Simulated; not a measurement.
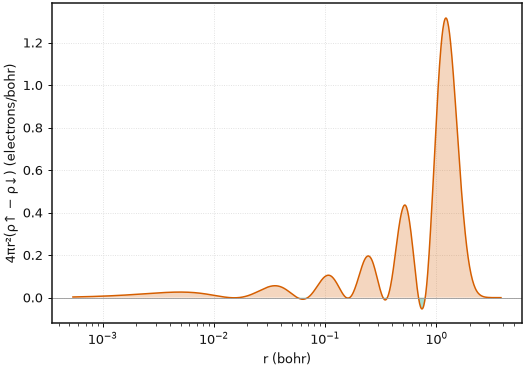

The neptunium ion Np¹⁴⁺ in the configuration [Xe] 4f14 5d10 6s1 (high spin). The calculation used the in-house radial solver at this level: scalar-relativistic Kohn-Sham, exchange-only LDA, spin-polarised, spherical densities, finite nucleus.

The plot shows the radial spin density.

Question: Read the plot.

Answer: The curve integrates to 1 unpaired electron, held by 6s (+1). Its largest value, 1.32 electrons/bohr, lies near r = 1.2 bohr. Regions of the opposite sign hold 0.0039 electrons in all, from the polarisation of filled shells.

The run behind this took 10 s of wall time on one thread (processor not recorded).
